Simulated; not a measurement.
**Single-point calculation, with input and output: H₂O₃**

The run: single-point calculation of H₂O₃. Method and program: CCSD/6-31G*, RHF.

The geometry comes from this level: PBE0-D4/def2-TZVP.

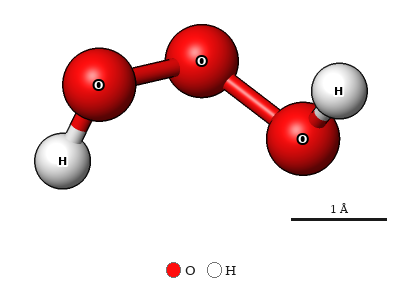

**Figure 1.** The structure (ball-and-stick view, seen at a tilt). Bond lengths as drawn: H–O 0.97 Å and O–O 1.40 Å.

Input:
```yaml
crystal:
  periodic: [false, false, false]
  atoms:
    - {symbol: O, position_ang: [-0.181130, 1.089000, -0.266140]}
    - {symbol: O, position_ang: [0.631550, -0.044720, -0.410060]}
    - {symbol: O, position_ang: [0.061330, -1.080520, 0.343910]}
    - {symbol: H, position_ang: [-0.888310, 0.920970, -0.906370]}
    - {symbol: H, position_ang: [0.376540, -0.884730, 1.238650]}
basis:
  gaussian:
    orbitals: "6-31G*"
correlation:
  method: ccsd
  frozen_orbitals: {H: 0, O: 1}
scf:
  omitted_lower_state_checks: [cluster_reference, increment]
output: {orbitals: {seedname: orbitals}}
```

Machine: 1 thread of Intel Xeon @ 2.50GHz (Skylake/Cascade Lake), 32 GiB of memory available, shared host.

Run as:
```bash
dft run run.yaml --threads 1 --pin off --max-ram 2610MiB --events-out events.jsonl --progress --plain --runs-dir runs
```

Log:
```
Functional definition: HF
  name "HF"
  exchange = exact_x
  correlation = 0
these checks for a lower state are left out or cut short: cluster_reference, increment
447 factors; integrals over basis functions are off by at most 5.2e-4 eV
mean field evaluation 1: about -6135.4575 eV, gradient 2.8e1 eV
mean field evaluation 2: about -6135.4619 eV, gradient 2.8e1 eV
mean field evaluation 4: about -6136.9896 eV, gradient 3.8e0 eV
mean field evaluation 8: about -6137.0300 eV, gradient 3.4e-4 eV
mean field -6137.02997264 eV, -225.5316916662 hartree, gradient 3.0e-6 eV, S^2 0.000000; 0 other end points of the search recorded, 0 dependent functions left out
3 core orbitals not correlated: weight in the atoms' cores, before any rotation towards them, 1.000 or more for the frozen orbitals, at most 0.000 for the correlated occupied ones
reference -6137.02997264 eV, -225.5316916662 hartree; 10, 10 occupied and 36, 36 virtual orbitals, 447 factors
second order -14.95855020 eV of doubles, -0.00000000 eV of singles
cycle   1  -14.84836940 eV  change    1.1e-1 eV  update   8.5e-2
cycle   2  -15.27817798 eV  change   -4.3e-1 eV  update   2.7e-2
cycle   3  -15.38396543 eV  change   -1.1e-1 eV  update   1.6e-2
cycle   4  -15.37900143 eV  change    5.0e-3 eV  update   5.1e-3
cycle   5  -15.38143868 eV  change   -2.4e-3 eV  update   3.0e-3
cycle   6  -15.38081714 eV  change    6.2e-4 eV  update   9.6e-4
cycle   7  -15.37987617 eV  change    9.4e-4 eV  update   3.0e-4
cycle   8  -15.37990053 eV  change   -2.4e-5 eV  update   1.1e-4
cycle   9  -15.37992892 eV  change   -2.8e-5 eV  update   3.9e-5
cycle  10  -15.37992115 eV  change    7.8e-6 eV  update   1.4e-5
Total energy: -6152.40989379 eV, -226.0968933435 hartree
Checks for a lower state left out: cluster_reference, increment
```

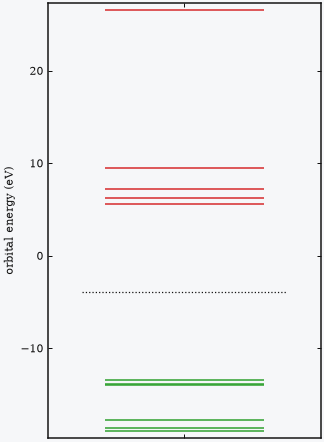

**Figure 2.** Orbital energies near the frontier (SCF reference); the dotted line parts filled from empty levels, and levels within 0.02 eV of each other stand side by side. Highest filled −13.45 eV, lowest empty 5.58 eV, 19.03 eV apart.

Summary:

- outcome: converged
- total energy: −226.096893 hartree
- SCF energy: −225.531692 hartree
- MP2 energy: −226.081408 hartree
- CCSD energy: −226.096893 hartree
- correlation energy: −0.565202 hartree
- basis functions: 49
- T1 diagnostic: 0.014
- SCF solution under orbital rotations: stable
- HOMO of the SCF reference: −13.45 eV
- LUMO of the SCF reference: 5.58 eV
- wall time: 1.2 s
- peak memory: 0.12 GiB
